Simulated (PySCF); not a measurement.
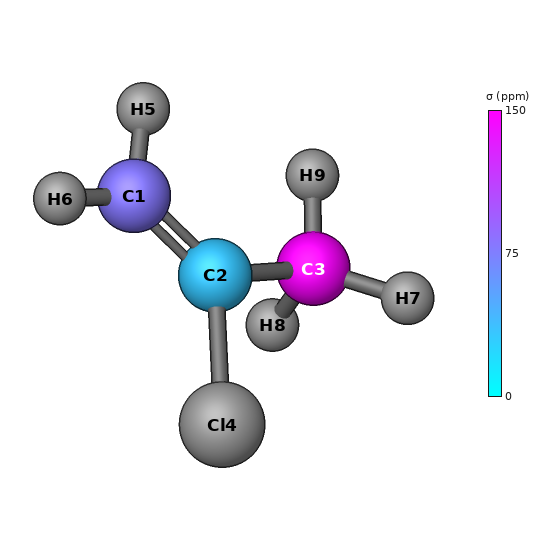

Atoms are coloured by their isotropic NMR shieldings (C only, the others grey). Geometry: a distorted geometry made from a computed GFN2-xTB structure, not a minimum. Method: GIAO PBE0/pcSseg-1 NMR shielding, non-relativistic, gas phase (PySCF 2.14.0).

List the isotropic NMR shieldings of the C atoms.

| atom | σ (ppm) |
| --- | --- |
| C1 | 79.1 |
| C2 | 33.1 |
| C3 | 147.2 |

Time and hardware: the PBE0/pcSseg-1 NMR shielding run behind this (9 atoms in its input) took 5.4 s of wall time on one thread (processor not recorded).
